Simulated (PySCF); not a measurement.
```csv
atom,x (Å),y (Å),z (Å)
N,3.7900,0.0644,-0.6935
C,2.7308,-0.2768,-0.4237
C,1.4427,-0.7262,-0.0804
C,0.3509,0.0172,-0.2527
F,0.3903,1.2457,-0.7722
O,-0.8813,-0.4034,0.1024
C,-1.9823,0.3411,-0.2383
F,-2.9718,-0.0285,0.5741
F,-2.3735,0.0499,-1.4937
H,1.3515,-1.7142,0.3412
H,-1.8419,1.4336,-0.1646
```

Geometry: GFN2-xTB, NEB image 0 of 0 to 8.

Theory: PBE0/pcSseg-1, SCF density, gas phase, non-relativistic in PySCF.

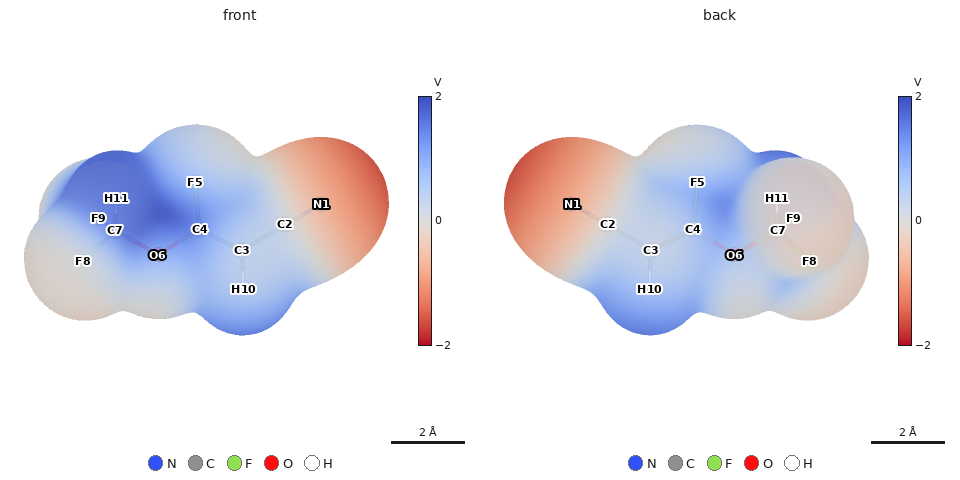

C4H2F3NO (SMILES N#C/C=C(\F)OC(F)F). The electrostatic potential painted on the density surface at 0.001 e/bohr³, seen from the front and from behind; the colour scale runs from red (negative) to blue (positive).

Describe the electrostatic potential map.

Answer. The most negative region (about −1.6 V) lies over N1, the most positive (about +1.8 V) over C4, C7 and H11. N1 is a likely acceptor of a hydrogen bond.

How polar is the molecule by this calculation?

Answer. Its dipole moment is 3.20 D.

The PBE0/pcSseg-1 NMR shielding run behind this (11 atoms in its input) took 21 s of wall time on one thread of Arm Neoverse V1, with a peak memory of 0.74 GiB. The host was shared with other jobs.
